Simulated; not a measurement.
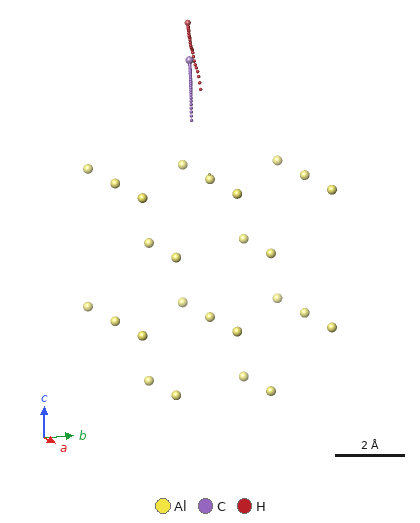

Molecular dynamics of CH on Al(100) (18 atoms in the cell), 60 fs long. Dots mark each atom's position at evenly spaced times, in the colour of its element; spheres stand at the starting positions. Fixed atoms have no trace. Seen slightly off an axis in the simulation cell, with the vacuum cut short.

Computed with DFT PBEsol, scalar-relativistic, plane waves, PAW. Run with plane-wave cutoff 420 eV; k-point mesh 3 × 3 × 1; Fermi-Dirac smearing 0.15 eV; low-accuracy preset; 4 atoms held fixed; constant energy (NVE); time step 0.5 fs; at the start 2 atoms move with typed velocities and the others are at rest.

Question: What do the traces tell about the motion?

Answer: Root-mean-square distances from the starting positions over the second half, with the common drift of all atoms taken out: H 1.20 Å, C 1.10 Å, Al 0.05 Å. The run lasts only 60 fs, too short to tell vibration from diffusion. Over the second half the temperature averages 781 K (spread ±486 K). It is well above the start because potential energy is released as heat. The potential energy still changes at the end, so equilibrium isn't shown. The potential energy in the second half lies on average 72.9 meV per atom below the first frame. The total energy stays between −0.019 and 0.0094 meV per atom of its start. A straight-line fit has a slope that amounts to +0.0095 meV per atom over 60 fs (under 0.1 % of the mean kinetic energy), and the ripple about it is under 0.1 % of the kinetic energy's fluctuation. With a drift under 2 % and a ripple under 7 %, the integration is accurate.

Limits of the set-up: the program's low-accuracy preset was used; the periodic images lie only 5.7 Å apart, so the values are limited by the cell's size.

Cost: 19 min on 1 thread of Arm Neoverse V1 (shared host), peak memory 0.71 GiB.
